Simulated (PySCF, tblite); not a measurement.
# C₅H₈: protonation, NMR shifts, electronic excitations, part 3 of 3

tblite 0.8.0 and PySCF 2.14.0. Atoms count from 0.

## Step 16: Electronic excitations (C5H9+): TDDFT PBE0/def2-SVPD

Job settings and geometry (Å):

```
{"job": {"kind": "uv", "xc": "PBE0", "basis": "def2-SVPD", "nstates": 6, "ntriplets": 0}, "charge": 1, "multiplicity": 1}
C      2.244826     0.406316    -0.444616
C      0.971173     0.124290     0.199372
C     -0.231512    -0.091485    -0.444883
C     -1.272007    -1.065703     0.270257
C     -1.558651     0.334773     0.328343
H      2.199275     0.443781    -1.539291
H      2.645373     1.355682    -0.038510
H      0.971176     0.078876     1.298954
H     -0.272554    -0.054706    -1.536034
H     -0.894992    -1.588007     1.152953
H     -1.753506    -1.696008    -0.483249
H     -1.402788     0.890752     1.256067
H     -2.261710     0.783053    -0.379911
H      2.984872    -0.347511    -0.111547
```

Method: TDDFT PBE0/def2-SVPD, vertical, gas phase, core orbitals frozen in the response.

The program printed:

```text
coarse grid: 11016 points
cycle   1  E = -195.2079310441  dE =  7.130e-01  |g| = 2.461e-01  |ddm| = 5.403e+00
cycle   2  E = -195.2041470457  dE =  3.784e-03  |g| = 2.832e-01  |ddm| = 1.209e+00
cycle   3  E = -195.2242473912  dE = -2.010e-02  |g| = 5.500e-02  |ddm| = 5.562e-01
cycle   4  E = -195.2248520836  dE = -6.047e-04  |g| = 2.812e-02  |ddm| = 1.634e-01
cycle   5  E = -195.2250624898  dE = -2.104e-04  |g| = 4.644e-03  |ddm| = 4.943e-02
cycle   6  E = -195.2250678745  dE = -5.385e-06  |g| = 1.233e-03  |ddm| = 1.127e-02
final grid: 104392 points
cycle   7  E = -195.2547011848  dE = -3.048e-05  |g| = 5.870e-03  |ddm| = 1.278e-01
cycle   8  E = -195.2547012399  dE = -5.514e-08  |g| = 5.962e-03  |ddm| = 1.927e-02
cycle   9  E = -195.2547105173  dE = -9.277e-06  |g| = 5.474e-04  |ddm| = 8.547e-03
cycle  10  E = -195.2547105844  dE = -6.710e-08  |g| = 2.549e-04  |ddm| = 1.528e-03
cycle  11  E = -195.2547106021  dE = -1.769e-08  |g| = 2.442e-05  |ddm| = 4.803e-04
cycle  12  E = -195.2547106022  dE = -1.319e-10  |g| = 1.104e-05  |ddm| = 8.945e-05
converged SCF energy = -195.2547106022

Static polarisability (au): isotropic 57.988, principal 45.452 46.357 82.154

Singlet excitations
state   eV       nm        f      main configurations
  1   5.5437    223.6   0.00448   H-1->L 0.97
  2   6.0155    206.1   0.42670   H->L 0.86, H-2->L 0.12
  3   6.0934    203.5   0.00077   H-3->L 0.96
  4   6.4142    193.3   0.14093   H-2->L 0.88, H->L 0.11
  5   7.2554    170.9   0.00010   H-4->L 0.95
  6   7.7523    159.9   0.00319   H-6->L 0.94
```

Run time: 14 s. Hardware: 1 thread of Arm Neoverse V2, shared host; peak memory 0.75 GiB.

The orbitals next to the gap, with their largest atomic shares:

```csv
orbital,eV,atoms
HOMO−3,-15.88,"C0 31 %, C1 18 %, H5 18 %"
HOMO−2,-15.84,"C4 27 %, C3 27 %, H11 11 %"
HOMO−1,-15.05,"C4 29 %, C3 29 %, C2 15 %"
HOMO,-14.48,"C2 34 %, C1 14 %, C3 12 %"
LUMO,-8.02,"C1 44 %, C3 11 %, C4 11 %"
LUMO+1,-3.46,"C1 22 %, H7 19 %, C0 12 %"
LUMO+2,-3.23,"H8 25 %, C2 17 %, H10 10 %"
```

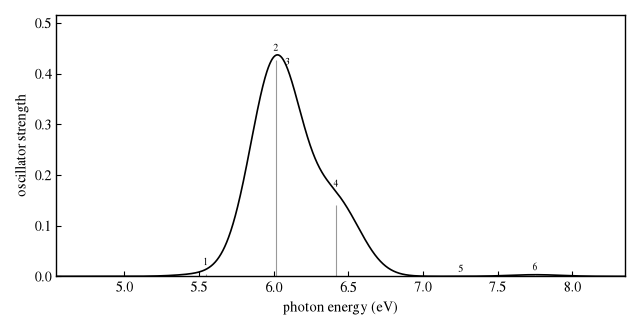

Absorption spectrum from the 6 singlet states computed; above the last one it falls off for lack of states. Lines are broadened to a width of 0.40 eV (Gaussian).

Ground-state properties from the same run:

```csv
property,computed
polarisability (Å³),8.59
HOMO–LUMO gap (eV),6.46
−ε(HOMO) (eV),14.48
```

## Step 17: Spectra of the species

Job settings and geometry (Å):

```
{"job": {"kind": "pa", "geom": {"xc": "PBE0", "basis": "def2-SVP", "d3": "d3bj", "grid": 1}, "hess": 1, "level": {"xc": "wB97X", "basis": "def2-TZVP", "d3": "d3bj"}, "spectra": true}, "charge": 0, "multiplicity": 1}
C      2.157854     0.615764    -0.390296
C      1.028126     0.297408     0.246308
C     -0.241857    -0.071329    -0.403414
C     -1.138162    -1.104544     0.235401
C     -1.552826     0.328497     0.229348
H      2.213340     0.623691    -1.483472
H      3.065609     0.879720     0.157547
H      1.014892     0.301365     1.344566
H     -0.213280    -0.067947    -1.497764
H     -0.805540    -1.543628     1.180342
H     -1.655810    -1.804436    -0.425650
H     -1.508662     0.884852     1.170020
H     -2.362793     0.638176    -0.436100
```

The program printed:

```text
nmr C=CC1CC1 +0: GIAO PBE0/pcSseg-1 NMR shielding, non-relativistic, gas phase
uv C=CC1CC1 +0: TDDFT PBE0/def2-SVPD, vertical, gas phase, core orbitals frozen in the response
nmr C[CH+]C1CC1 +1: GIAO PBE0/pcSseg-1 NMR shielding, non-relativistic, gas phase
uv C[CH+]C1CC1 +1: TDDFT PBE0/def2-SVPD, vertical, gas phase, core orbitals frozen in the response
```

Wall time 45 s (1 thread of Arm Neoverse V2, shared host); peak memory 0.75 GiB.

This step only lists the spectra that were run on the species above.

## Step 18: Single point (C5H8): wB97X-D3(BJ)/STO-3G

Geometry: PBE0-D3(BJ)/def2-SVP.

Settings changed since step 17:

```diff
@@ -1,2 +1,2 @@
-{"job": {"kind": "pa", "geom": {"xc": "PBE0", "basis": "def2-SVP", "d3": "d3bj", "grid": 1}, "hess": 1, "level": {"xc": "wB97X", "basis": "def2-TZVP", "d3": "d3bj"}, "spectra": true}, "charge": 0, "multiplicity": 1}
+{"job": {"kind": "sp", "xc": "wB97X", "basis": "STO-3G", "d3": "d3bj", "grid": 2}, "charge": 0, "multiplicity": 1}
 C      2.157854     0.615764    -0.390296
```

The program printed:

```text
coarse grid: 10392 points
cycle   1  E = -193.0653728582  dE =  8.973e-01  |g| = 1.486e-01  |ddm| = 4.484e+00
cycle   2  E = -193.0753031517  dE = -9.930e-03  |g| = 5.208e-02  |ddm| = 3.153e-01
cycle   3  E = -193.0760206805  dE = -7.175e-04  |g| = 3.132e-02  |ddm| = 1.004e-01
cycle   4  E = -193.0763242069  dE = -3.035e-04  |g| = 6.213e-03  |ddm| = 4.497e-02
cycle   5  E = -193.0763365685  dE = -1.236e-05  |g| = 6.494e-04  |ddm| = 7.985e-03
cycle   6  E = -193.0763368649  dE = -2.964e-07  |g| = 1.935e-04  |ddm| = 1.589e-03
final grid: 99016 points
cycle   7  E = -193.0620433706  dE = -3.160e-06  |g| = 5.230e-04  |ddm| = 4.669e-03
cycle   8  E = -193.0620434715  dE = -1.010e-07  |g| = 2.605e-04  |ddm| = 1.074e-03
cycle   9  E = -193.0620434895  dE = -1.801e-08  |g| = 1.121e-04  |ddm| = 4.236e-04
cycle  10  E = -193.0620434933  dE = -3.790e-09  |g| = 1.719e-05  |ddm| = 1.573e-04
converged SCF energy = -193.0620434933
```

It took 1 s on 1 thread of Arm Neoverse V2, shared host; peak memory 0.49 GiB.

It converged, yet the result is unsound: the basis STO-3G is minimal.

## Step 19: Single point (C5H9+): wB97X-D3(BJ)/STO-3G

Geometry: PBE0-D3(BJ)/def2-SVP.

Job settings and geometry (Å):

```
{"job": {"kind": "sp", "xc": "wB97X", "basis": "STO-3G", "d3": "d3bj", "grid": 2}, "charge": 1, "multiplicity": 1}
C      2.244826     0.406316    -0.444616
C      0.971173     0.124290     0.199372
C     -0.231512    -0.091485    -0.444883
C     -1.272007    -1.065703     0.270257
C     -1.558651     0.334773     0.328343
H      2.199275     0.443781    -1.539291
H      2.645373     1.355682    -0.038510
H      0.971176     0.078876     1.298954
H     -0.272554    -0.054706    -1.536034
H     -0.894992    -1.588007     1.152953
H     -1.753506    -1.696008    -0.483249
H     -1.402788     0.890752     1.256067
H     -2.261710     0.783053    -0.379911
H      2.984872    -0.347511    -0.111547
```

The program printed:

```text
coarse grid: 11016 points
cycle   1  E = -193.4291349927  dE =  1.095e+00  |g| = 2.734e-01  |ddm| = 4.455e+00
cycle   2  E = -193.4545904835  dE = -2.546e-02  |g| = 1.024e-01  |ddm| = 5.330e-01
cycle   3  E = -193.4582274520  dE = -3.637e-03  |g| = 2.338e-02  |ddm| = 1.647e-01
cycle   4  E = -193.4584003999  dE = -1.729e-04  |g| = 8.786e-03  |ddm| = 4.228e-02
cycle   5  E = -193.4584296795  dE = -2.928e-05  |g| = 1.444e-03  |ddm| = 1.334e-02
cycle   6  E = -193.4584304666  dE = -7.871e-07  |g| = 4.587e-04  |ddm| = 2.226e-03
final grid: 104392 points
cycle   7  E = -193.4435448701  dE = -4.175e-06  |g| = 7.831e-04  |ddm| = 5.564e-03
cycle   8  E = -193.4435451055  dE = -2.355e-07  |g| = 3.321e-04  |ddm| = 1.530e-03
cycle   9  E = -193.4435451453  dE = -3.978e-08  |g| = 1.138e-04  |ddm| = 5.211e-04
cycle  10  E = -193.4435451512  dE = -5.877e-09  |g| = 2.357e-05  |ddm| = 2.365e-04
converged SCF energy = -193.4435451512
```

Run time: 1.1 s. Hardware: 1 thread of Arm Neoverse V2, shared host; peak memory 0.49 GiB.

It converged, yet the result is unsound: the basis STO-3G is minimal.

## Step 20: Protonation: wB97X-D3(BJ)/STO-3G

This step combines the energies above: geometries from PBE0-D3(BJ)/def2-SVP, zero-point and thermal terms from PBE0-D3(BJ)/def2-SVP.

Job settings and geometry (Å):

```
{"job": {"kind": "pa", "geom": {"xc": "PBE0", "basis": "def2-SVP", "d3": "d3bj", "grid": 1}, "hess": 1, "level": {"xc": "wB97X", "basis": "STO-3G", "d3": "d3bj"}}, "charge": 0, "multiplicity": 1}
C      2.157854     0.615764    -0.390296
C      1.028126     0.297408     0.246308
C     -0.241857    -0.071329    -0.403414
C     -1.138162    -1.104544     0.235401
C     -1.552826     0.328497     0.229348
H      2.213340     0.623691    -1.483472
H      3.065609     0.879720     0.157547
H      1.014892     0.301365     1.344566
H     -0.213280    -0.067947    -1.497764
H     -0.805540    -1.543628     1.180342
H     -1.655810    -1.804436    -0.425650
H     -1.508662     0.884852     1.170020
H     -2.362793     0.638176    -0.436100
```

Output (the driver's rows laid out field by field):

```text
protonation site by site, wB97X-D3(BJ)/STO-3G // PBE0-D3(BJ)/def2-SVP

row 1
  formula                 C5H9
  charge                  1
  multiplicity            1
  smiles                  C[CH+]C1CC1
  kept                    yes
  pieces                  1
  point_group             Cs
  atom                    0
  element                 C
  electronic              1001.63
  enthalpy                978.04
  free_energy             949.88
  share_gas               1.0
```

It took 2.1 s on 1 thread of Arm Neoverse V2, shared host; peak memory 0.49 GiB.

What is wrong: the input is at fault (the basis is minimal or nearly so), so its values are no properties of the molecule.

## Step 21: What came out

What follows sums up all 3 parts.

| quantity | value |
| --- | --- |
| strongest single infrared mode (GFN2-xTB) | 3110 cm⁻¹, 72 km/mol |
| zero-point energy (GFN2-xTB) | 70.6 kcal/mol |
| point group | Cs |
| rotational constants (main isotopes) | 15.21, 3.05, 2.94 GHz |
| proton affinity (−ΔH), C0 (wB97X-D3(BJ)/def2-TZVP) | 856.5 kJ/mol |
| $^{13}$C shifts against TMS (PBE0/pcSseg-1, means over atoms taken as alike) | 152.2, 119.1, 18.4, 9.0 ppm |
| $^{1}$H shifts against TMS (PBE0/pcSseg-1, means over atoms taken as alike) | 5.43, 5.20, 5.17, 1.18, 0.74, 0.30 ppm |
| lowest singlet (PBE0/def2-SVPD) | 6.83 eV (181 nm), f = 0.533 |
| runs | 0 failed, 3 ended on unsound input |

**Reading.** All 33 modes are real, so the xTB geometry is a minimum. The strongest single mode, at 3110 cm⁻¹, has its largest shares on H12, H10, H11 and H9 (the list is cut at 4 atoms). Unscaled tight-binding wavenumbers are off by several per cent, some by more. Its intensities can rank the bands wrongly. The optimisation took 2 steps and gained 0.040 eV; among the close pairs (by a distance rule), C0–H5 changed most, from 1.078 to 1.095 Å (PBE0/def2-SVP). The proton affinity (−ΔH) at C0 is 856.5 kJ/mol at wB97X-D3(BJ)/def2-TZVP; zero-point and thermal terms move it by -23.6 kJ/mol from the electronic value. C1 (alkene CH) lies farthest downfield among carbon, at 152.2 ppm; the olefinic region. At PBE0/pcSseg-1: Shielding is most anisotropic at C1 (span 227 ppm, paramagnetic term -222 ppm). The first singlet state (HOMO→LUMO 0.94) lies at 6.83 eV and is bright.
